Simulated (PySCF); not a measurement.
Run report: As⁺, atomic calculation

As⁺, configuration 1s2 2s2 2p6 3s2 3p6 3d10 4s1 4p2 5s1, multiplicity 5. Computed at this level: unrestricted LDA, aug-cc-pVTZ-PP with ECP10, scalar-relativistic core potential (PySCF).

The input:
```python
from pyscf import gto, scf, dft, mp, cc
mol = gto.M(atom="As 0 0 0", charge=1, spin=4, symmetry="D2h",
            basis="aug-cc-pVTZ-PP",
            ecp="aug-cc-pVTZ-PP")
mf = dft.UKS(mol, xc="LDA,VWN")
mf.irrep_nelec = {'Ag': (5, 3), 'B1g': (1, 1), 'B2g': (1, 1), 'B3g': (1, 1), 'B1u': (2, 1), 'B2u': (2, 1), 'B3u': (1, 1)}
mf.kernel()
```

The script is an equivalent of what the driver set up; the driver started from orbitals of its own, so the log can be shorter than this script's would be, and it computed the properties (radii, ⟨L²⟩, response) afterwards. It held the occupations shell by shell, which the script's counts by irreducible representation don't always enforce.

Hardware: 1 CPU thread, shared host.

Log (extracts):
```
damping factor = 0
level_shift factor = 0
DIIS = <class 'pyscf.scf.diis.CDIIS'>
diis_start_cycle = 1
diis_space = 10
diis_damp = 0
SCF conv_tol = 1e-09
SCF conv_tol_grad = None
number electrons alpha = 13  beta = 9
XC functionals = LDA,VWN
    P. A. M. Dirac.,  Math. Proc. Cambridge Philos. Soc. 26, 376 (1930)
    F. Bloch.,  Z. Phys. 57, 545 (1929)
    S. H. Vosko, L. Wilk, and M. Nusair.,  Can. J. Phys. 58, 1200 (1980)
cycle= 1 E= -330.867517040494  delta_E= -0.011  |g|= 0.152  |ddm|= 0.781
cycle= 2 E= -330.869221168858  delta_E= -0.0017  |g|= 0.112  |ddm|= 0.253
cycle= 3 E= -330.871553723675  delta_E= -0.00233  |g|= 0.00225  |ddm|= 0.133
cycle= 4 E= -330.871560767422  delta_E= -7.04e-06  |g|= 0.00036  |ddm|= 0.0173
cycle= 5 E= -330.871562154775  delta_E= -1.39e-06  |g|= 3.73e-05  |ddm|= 0.0102
cycle= 6 E= -330.871562166058  delta_E= -1.13e-08  |g|= 3.54e-06  |ddm|= 0.00114
cycle= 7 E= -330.871562166135  delta_E= -7.71e-11  |g|= 1.48e-07  |ddm|= 8.83e-05
converged SCF energy = -330.871562166135  <S^2> = 6.0007319  2S+1 = 5.0002928
```

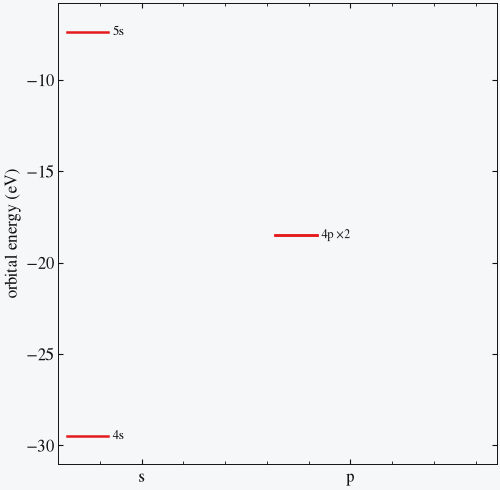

*Orbital energies of the mean field, from the top down to −29.5 eV, by angular momentum, α spin at the left of each column and β at the right; ×n counts the orbitals under one label. Empty levels that the record names by l alone aren't drawn.*

The highest filled orbital is 5s α at −7.37 eV, the lowest empty one s β at −26.1 eV.

Summary:

```tsv
quantity	value
outcome	converged
total energy (valence electrons, under a core potential)	−330.871562 hartree
⟨S²⟩	6.001
⟨L²⟩	2.14
SCF iterations	7
```

Remarks:

The driver held the occupations shell by shell, and empty p levels lie below the filled 5s. This is not the ground configuration of the species.
